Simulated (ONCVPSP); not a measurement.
**Ag: pseudopotential generation**

- system: silver (Ag, Z = 47), core [Kr], reference valence 4d10 5s1, valence charge 11.
- method: ONCV potential, PW91, scalar-relativistic, made with ONCVPSP 4.0.1

**Input**
```
# ATOM AND REFERENCE CONFIGURATION
# atsym  z   nc   nv     iexc    psfile
  Ag 47.00    8    2  -109134      upf
#
#   n    l    f
    1    0    2.00
    2    0    2.00
    2    1    6.00
    3    0    2.00
    3    1    6.00
    3    2   10.00
    4    0    2.00
    4    1    6.00
    4    2   10.00
    5    0    1.00
#
# PSEUDOPOTENTIAL AND OPTIMIZATION
# lmax
    2
#
#   l,   rc,      ep,       ncon, nbas, qcut
    0    1.90    0.00    4    7    3.10
    1    1.75    0.36    4    7    5.30
    2    1.25    0.00    4    8    7.30
#
# LOCAL POTENTIAL
# lloc, lpopt,  rc(5),   dvloc0
    4    5    1.00   -1.00
#
# VANDERBILT-KLEINMAN-BYLANDER PROJECTORs
# l, nproj, debl
    0    1    2.30
    1    2    2.00
    2    3    2.40
#
# MODEL CORE CHARGE
# icmod, fcfact, rcfact
    0    0.00    0.00
#
# LOG DERIVATIVE ANALYSIS
# epsh1, epsh2, depsh
   -2.00    5.00    0.02
#
# OUTPUT GRID
# rlmax, drl
    6.00    0.01
#
# TEST CONFIGURATIONS
# ncnf
    4
# nvcnf
#   n    l    f
    2
    4    2   10.00
    5    0    0.00
#
    2
    4    2    9.00
    5    0    0.00
#
    2
    4    2    8.00
    5    0    0.00
#
    2
    4    2    7.00
    5    0    0.00
#
```

Launched with:
```bash
oncvpsp.x < Ag.dat > Ag.out
```

**The program's output (extracts)**
```
ONCVPSP  (Optimized Norm-Conservinng Vanderbilt PSeudopotential)
scalar-relativistic version 4.0.1

#   n    l    f        energy (Ha)
    1    0    2.00    -9.3099851E+02
    2    0    2.00    -1.3707968E+02
    2    1    6.00    -1.2296707E+02
    3    0    2.00    -2.5128981E+01
    3    1    6.00    -2.0493656E+01
    3    2   10.00    -1.3180696E+01
    4    0    2.00    -3.4955386E+00
    4    1    6.00    -2.1546112E+00
    4    2   10.00    -2.7575826E-01
    5    0    1.00    -1.6396552E-01

Reference configufation results
  iterations    34
  all-electron total energy (Ha)   -5.31686508D+03

Begin loop to  construct optimized pseudo wave functions
and semi-local pseudopoentials for all angular momenta

Calculating optimized projector #   1

 for l=   0

    Fraction of norm inside rc  0.128888
    Optimizing pswf for qcut=   3.10 a_B^-1,  ecut=   4.80 Ha

optimize: ERROR ps0norm > uunorm, code will stop
```

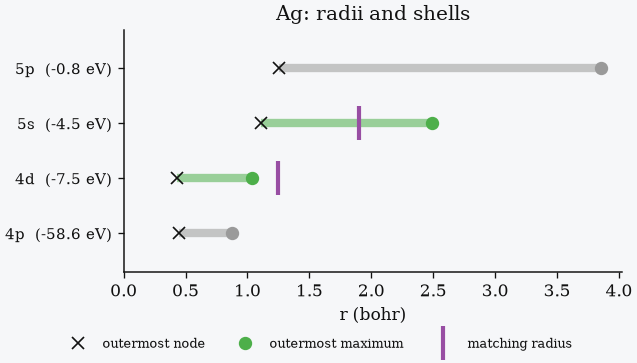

**Figure 1.** Outer shells of the all-electron reference atom: each bar runs from the outermost node (or the nucleus) to the outermost maximum of u(r); the tick is the radius chosen for the pseudo-wave. Shells without a tick have no pseudo-wave of their own. Levels, nodes and maxima are from ld1.x, scalar-relativistic.

- Radii against the shells: 4d: 1.25 bohr, outside the maximum; 5s: 1.90 bohr, between node and maximum.

**What the run reported**

| quantity | value |
| --- | --- |
| outcome | ended with an error |
| hardware | 1 CPU thread, shared host |
| wall time | 0.51 s |

**Diagnosis**

The generator stopped with the message “optimize: ERROR ps0norm > uunorm, code will stop”. In words: the continuity conditions at rc already need more norm inside rc than the all-electron wave has, so norm conservation cannot be met. It was at work on the s channel when it stopped.
